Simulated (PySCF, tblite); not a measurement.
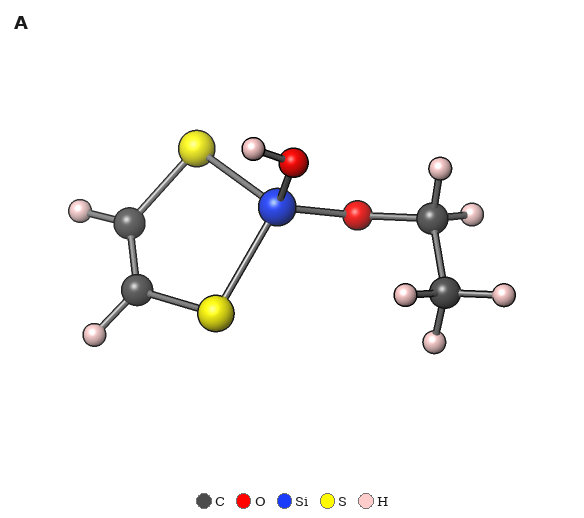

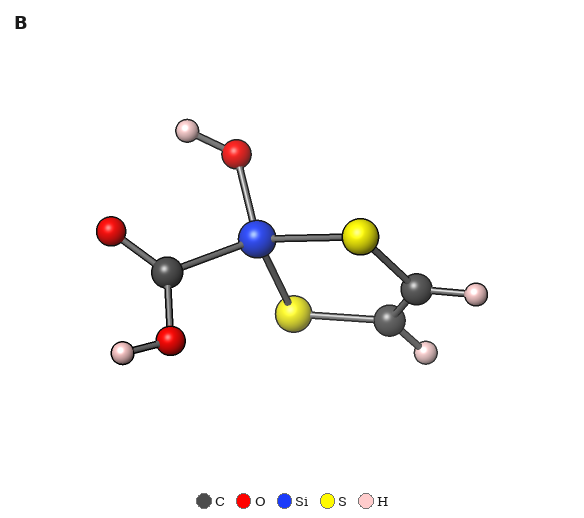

Two related species, optimised with GFN2-xTB; properties computed with PySCF 2.14.0. Both: charge 0, singlet.

What are A and B?

Answer. A is C4H8O2S2Si (CCO[Si]1(O)SC=CS1), B is C3H4O3S2Si (O=C(O)[Si]1(O)SC=CS1).

Compare them. With PBE0/pcSseg-1: dipole moment (D), HOMO–LUMO gap (eV), HOMO energy (Kohn–Sham orbital) (eV), shielding of Si (ppm), Hirshfeld charge of Si (e), IAO charge of Si (e). With GFN2-xTB: mean Si–O length (Å), mean Si–S length (Å).

```tsv
quantity	A	B
dipole moment (D)	1.45	1.51
HOMO–LUMO gap (eV)	6.21	5.10
HOMO energy (Kohn–Sham orbital) (eV)	−6.21	−6.44
shielding of Si (ppm)	344.7	342.1
Hirshfeld charge of Si (e)	0.42	0.37
IAO charge of Si (e)	1.24	1.03
mean Si–O length (Å)	1.614	1.617
mean Si–S length (Å)	2.147	2.145
```

Each is one conformer, and GFN2-xTB frequency runs at these geometries show minima.

The geometry is semi-empirical. Around Si such bond lengths and angles can be off by a tenth of an ångström or more and by several degrees, and values that hang on the shape move with them.

Wall time of the runs with 13 to 17 atoms in the input: PBE0/pcSseg-1 NMR shielding in PySCF (2 runs), 73 to 80 s each. They ran on one thread of Arm Neoverse N1. Each time covers all that its run computed. The hosts were shared with other jobs, which can slow a run.
